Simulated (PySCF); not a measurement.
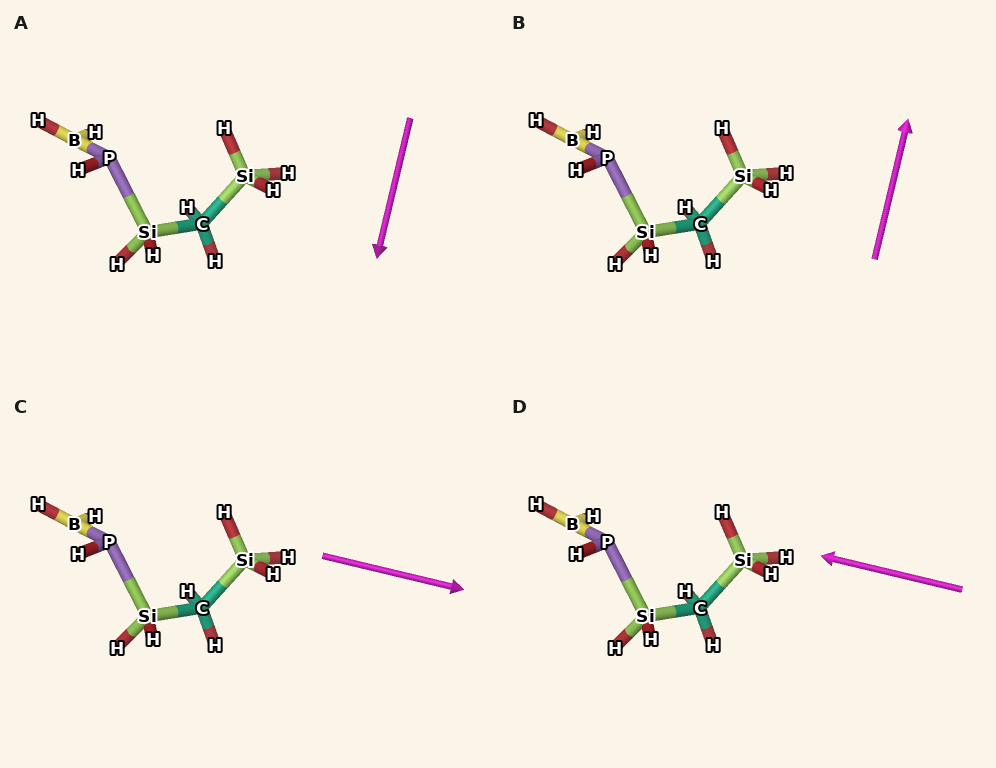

The same molecule four times, each with an arrow. Geometry: a distorted geometry made from a computed GFN2-xTB structure, not a minimum. Method: CAM-B3LYP/def2-SVPD, gas phase (PySCF 2.14.0).

Question: Which arrow points along the dipole moment, from the negative to the positive end?

Answer: A. The dipole moment is 1.54 D.

The TDDFT CAM-B3LYP/def2-SVPD run behind this (15 atoms in its input) took 29 s on one thread (processor not recorded).
